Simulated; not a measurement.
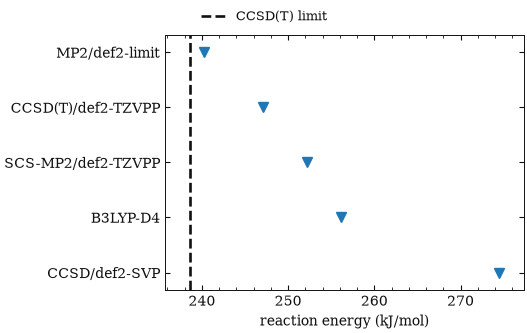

Electronic reaction energy of ScClF₂ ([F][Sc]([F])[Cl]) + CH₄ (C) → CH₃ClFSc ([CH3][Sc]([F])[Cl]) + HF (F) (SMILES in brackets) at several levels (functionals in def2-TZVPP unless a basis is named), isolated molecules at PBE0-D4 triple-zeta geometries, minima by their frequencies, no zero-point or thermal terms. The line is frozen-core CCSD(T) at the basis limit (MP2 extrapolated from triple and quadruple zeta, plus CCSD(T) less MP2 in a smaller set). The distance of CCSD(T)/def2-TZVPP, SCS-MP2/def2-TZVPP and CCSD/def2-SVP to the limit includes basis error. The limit lies 8.5 kJ/mol from CCSD(T)/def2-TZVPP, so the line itself is uncertain by a part of that.

> Which level comes closest to the line (CCSD(T) limit), and which misses most?

Closest MP2/def2-limit (240.2 kJ/mol), against 238.6 kJ/mol; farthest CCSD/def2-SVP (274.4 kJ/mol).

> Give the values.

| level | kJ/mol | less CCSD(T) limit |
| --- | --- | --- |
| MP2/def2-limit | 240.2 | 1.6 |
| CCSD(T)/def2-TZVPP | 247.1 | 8.5 |
| SCS-MP2/def2-TZVPP | 252.1 | 13.5 |
| B3LYP-D4 | 256.1 | 17.6 |
| CCSD/def2-SVP | 274.4 | 35.8 |
| CCSD(T) limit | 238.6 | 0.0 |

Caveats: no scalar relativity up to krypton; outer-core shells are correlated without core-valence functions, which makes the correlated values less sure.
